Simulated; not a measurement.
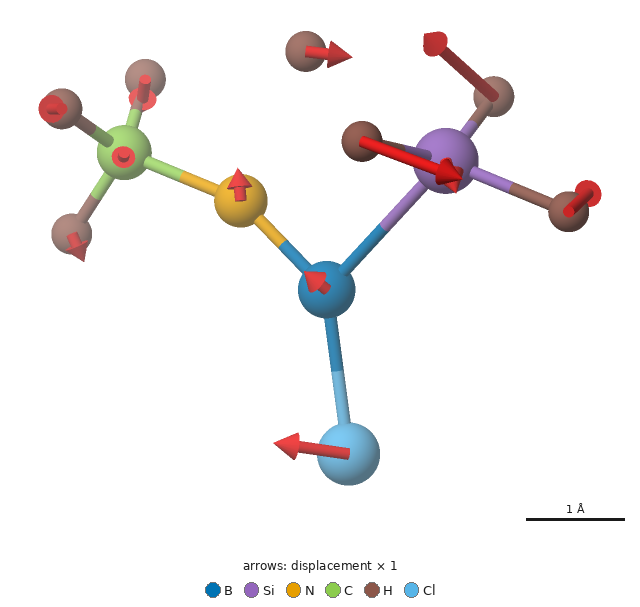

A constrained relaxation of CH7BClNSi. The starting structure is drawn; red arrows show the displacements, at their true length. The two geometries are superimposed by the best rigid fit.

Style: ball-and-stick. Shown at a tilt.

The reaction that was planned forms Si2–H5 and breaks B1–Si2, N3–H5 (atoms numbered from 1 in input order).

Computed with RKS PBE0-D4/def2-SVP.

Input file:
```yaml
crystal:
  periodic: [false, false, false]
  atoms:
    - {symbol: B, position_ang: [-0.398700, 0.449300, 0.995400]}
    - {symbol: Si, position_ang: [1.519400, -0.214800, 1.030500]}
    - {symbol: N, position_ang: [-0.580800, 0.120100, -0.254200]}
    - {symbol: C, position_ang: [-1.299900, 0.003800, -1.463700]}
    - {symbol: H, position_ang: [0.984000, -0.597700, -0.767500]}
    - {symbol: Cl, position_ang: [-1.286200, 1.164200, 2.268200]}
    - {symbol: H, position_ang: [2.076300, 0.862500, 0.218200]}
    - {symbol: H, position_ang: [2.288500, -0.081300, 2.305900]}
    - {symbol: H, position_ang: [1.195000, -1.638500, 1.009600]}
    - {symbol: H, position_ang: [-0.809400, 0.566900, -2.261700]}
    - {symbol: H, position_ang: [-1.382100, -1.042800, -1.767000]}
    - {symbol: H, position_ang: [-2.306200, 0.408200, -1.313600]}
basis:
  gaussian: {orbitals: def2-SVP}
hamiltonian: {xc: pbe0, dispersion: d4}
relax: {f_tol: 0.04, max_steps: 150, escape_saddle: false, constraints: [{distance: [1, 4]}, {distance: [0, 1]}, {distance: [2, 4]}]}
```

Command:
```bash
dft run in.yaml --threads 8 --pin off --events-out ev --progress --plain --max-ram 19148MiB
```

**Which element moves most?**

Hydrogen: up to 1.48 Å, against 0.80 Å for chlorine.

**What did the optimiser do to the structure, and how much energy did it gain?**

The largest move after the best rigid fit is that of H9, 1.48 Å. By element the largest moves are H 1.48 Å, Cl 0.80 Å, Si 0.41 Å, N 0.34 Å, B 0.33 Å, C 0.29 Å. Near-neighbour distances that change, for instance: H5–H9 2.070 → 0.902 Å, Si2–H9 1.460 → 1.698 Å, B1–Cl6 1.708 → 1.794 Å, B1–N3 1.305 → 1.350 Å. Among the angles between lasting bonds that change: H7–Si2–H9 142.8° → 95.0°, B1–Si2–H7 96.3° → 125.2°, B1–N3–C4 155.8° → 129.8°. After 16 geometry steps the energy has fallen by 35.3 kcal/mol. The largest force component left free by the constraints goes from 1.8 to 0.031 eV/Å. Cost: 23 s on 8 threads of Arm Neoverse V1 (shared host).
